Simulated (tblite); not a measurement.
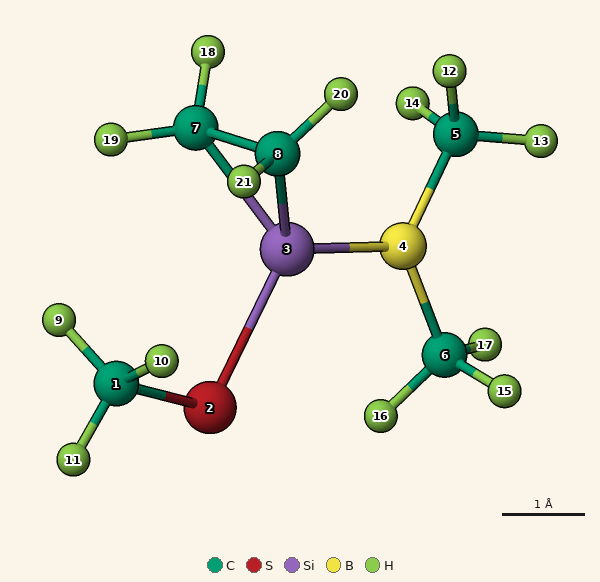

The structure as given in the input (ball-and-stick view, seen at a tilt; atoms are numbered from 1 in the order of the input). Bond lengths as drawn: B–C 1.57 Å, B–Si 1.92 Å, C–C 1.52 Å, C–H 1.08 to 1.09 Å, C–S 1.82 Å, C–Si 1.91 Å and S–Si 2.18 Å.

## Run report: C₅H₁₃BSSi, frequency calculation

System: C₅H₁₃BSSi, SMILES CS[Si]1(B(C)C)CC1.
Method: GFN2-xTB harmonic vibrations, gas phase (tblite 0.8.0).

It belongs to a series of runs on one base structure; here: H on Si replaced by SCH3.

The input
```
{"job": {"kind": "ir", "xc": "GFN2-xTB", "basis": "xTB"}, "charge": 0, "multiplicity": 1}
C     -3.203504    -0.832539     0.620366
S     -1.540543    -1.495358     0.929504
Si    -0.229063    -0.035569    -0.022737
B      1.653102    -0.325169     0.239508
C      2.697326     0.567930    -0.527847
C      2.148588    -1.452755     1.214633
C     -0.980865     0.812955    -1.559108
C     -1.023464     1.676242    -0.307775
H     -3.369346    -0.743232    -0.447883
H     -3.306750     0.130630     1.108714
H     -3.904657    -1.541919     1.047232
H      2.322827     1.549661    -0.810526
H      3.633481     0.703051     0.011337
H      2.958947     0.061998    -1.459772
H      2.155683    -1.047214     2.229159
H      1.481748    -2.312993     1.250422
H      3.159193    -1.806207     1.018244
H     -0.325823     1.153417    -2.347447
H     -1.937445     0.499267    -1.951777
H     -0.392254     2.552800    -0.314836
H     -2.006103     1.901947     0.080117
```

The first line tells a small driver script what to run in tblite; the rest is the geometry in Å.

Run as:
```bash
OMP_NUM_THREADS=1 python <driver script> task.json out
```

The program's output
```
mode    cm-1     km/mol
  1     -12.3      5.32
  2      45.7      0.52
  3      68.0      0.30
  4      73.2      0.50
  5      95.8      0.27
  6     107.2      2.50
  7     130.6      4.28
  8     150.9      6.80
  9     186.2      3.49
 10     186.7      0.98
 11     243.6      0.82
 12     274.1      1.97
 13     322.9      1.09
 14     421.4     38.74
 15     571.1     31.98
 16     647.0     24.42
 17     675.4      4.55
 18     699.0      8.20
 19     712.5     47.87
 20     730.8      2.25
 21     749.2     77.06
 22     824.1     94.23
 23     847.7     27.17
 24     860.9     26.23
 25     874.7      2.86
 26     942.5      0.04
 27     952.3      2.61
 28    1001.3    100.31
 29    1034.8     13.20
 30    1081.5     63.87
 31    1131.9     97.54
 32    1139.7     84.10
 33    1164.7      0.03
 34    1314.8      2.86
 35    1385.1     44.03
 36    1391.0     22.77
 37    1432.5      0.36
 38    1445.9      5.47
 39    1460.9      6.28
 40    1463.6      1.33
 41    1473.9      3.20
 42    1480.4      3.02
 43    1489.8      1.78
 44    1496.9      1.12
 45    2975.0      6.12
 46    2979.9     20.75
 47    3018.7      4.29
 48    3022.5     59.06
 49    3024.9     25.93
 50    3028.7     19.96
 51    3036.0      4.38
 52    3042.7      7.55
 53    3056.1      4.76
 54    3061.3     24.41
 55    3063.7     12.80
 56    3066.6     11.59
 57    3083.8     65.79
```

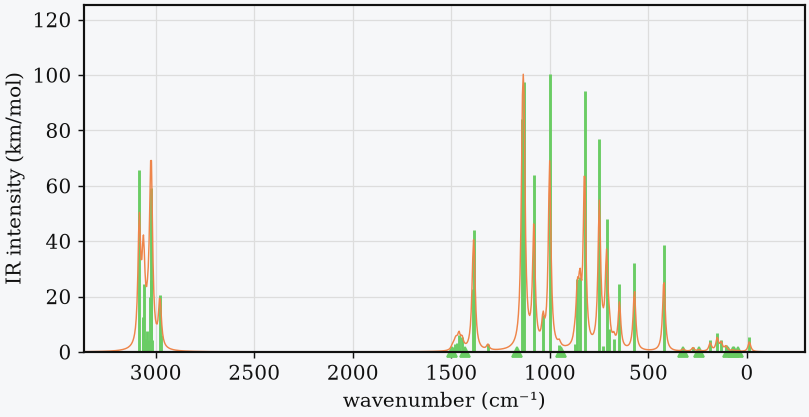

Harmonic infrared spectrum, unscaled: sticks (degenerate modes added up, dark ones marked on the axis) with a Lorentzian envelope of 16 cm⁻¹ full width, scaled to the tallest stick; imaginary modes are drawn at negative wavenumbers. 57 modes from 12i to 3084 cm⁻¹, 1 imaginary beyond 8i (12i cm⁻¹): not a clean minimum; so soft a mode can be a shallow saddle, an incomplete relaxation or noise of the force constants. The strongest line is at 1001 cm⁻¹ (100 km/mol).

Key numbers

```json
{"quantity": "outcome", "value": "converged"}
{"quantity": "total energy", "value": "−638.9808 eV"}
{"quantity": "zero-point energy", "value": "106.1340 kcal/mol"}
{"quantity": "hardware", "value": "1 CPU thread, shared host"}
{"quantity": "wall time", "value": "1.8 s"}
{"quantity": "peak memory", "value": "0.18 GiB"}
```

Hardware: one thread of Arm Neoverse N1. The machine was shared with other jobs.
